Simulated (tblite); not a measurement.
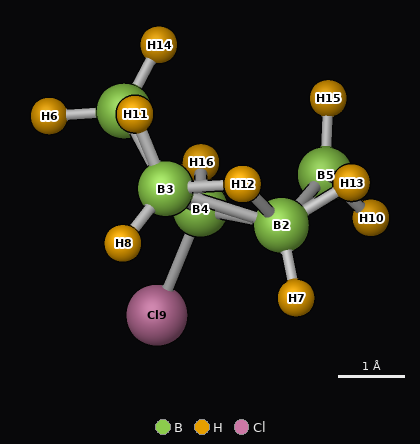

**Figure 1.** The input geometry (ball-and-stick view, seen at a tilt; atoms are numbered from 1 in the order of the input). Bond lengths as drawn: B–B 1.75 to 1.90 Å, B–Cl 1.86 Å and B–H 1.17 to 1.41 Å.

# Run report: B₅H₁₀Cl, relaxed scan

The run: relaxed scan of B₅H₁₀Cl (arachno-B5H11 (Cl for H, site c on B)). Method and program: GFN2-xTB relaxed scan under a harmonic restraint, gas phase (tblite 0.8.0).

**The input**
```
{"job": {"xc": "GFN2-xTB", "basis": "xTB", "coordinate": [["d", [11, 2], 1], ["d", [6, 2], -1]], "kind": "drive"}, "charge": 0, "multiplicity": 1}
B     -1.362965     0.233869     1.146475
B      0.869780     0.393059    -0.924072
B     -0.095687     1.238245     0.472216
B      0.375493    -0.500313     0.562888
B      0.309966    -1.230432    -1.272093
H     -1.548902     0.329483     2.299149
H      1.991776     0.732795    -0.988408
H      0.550672     1.994434     1.095797
Cl     1.805174    -0.785767     1.724657
H      1.128880    -2.013061    -1.571048
H     -1.312306     1.517738     0.577088
H      0.096251     1.456130    -0.814693
H      0.489127    -0.059608    -2.028199
H     -2.211852    -0.294225     0.528684
H     -0.801471    -1.529408    -1.509964
H     -0.291524    -1.473995     0.690101
```

The first line tells a small driver script what to run in tblite; the rest is the geometry in Å.

Launch command:
```bash
OMP_NUM_THREADS=1 python <driver script> task.json out
```

**What the program printed**
```
point  coordinate     E/eV
  0     -1.131     -429.14990
  1     -0.978     -429.09763
  2     -0.781     -429.36201
  3     -0.628     -429.40752
  4     -0.474     -429.43556
  5     -0.322     -429.44067
  6     -0.170     -429.42502
  7     -0.021     -429.37896
```

**Key numbers**

| quantity | value |
| --- | --- |
| outcome | converged |
| hardware | 1 CPU thread, shared host |
| wall time | 1.4 s |
| peak memory | 0.18 GiB |

Hardware: one thread of Arm Neoverse V1. The machine was shared with other jobs.
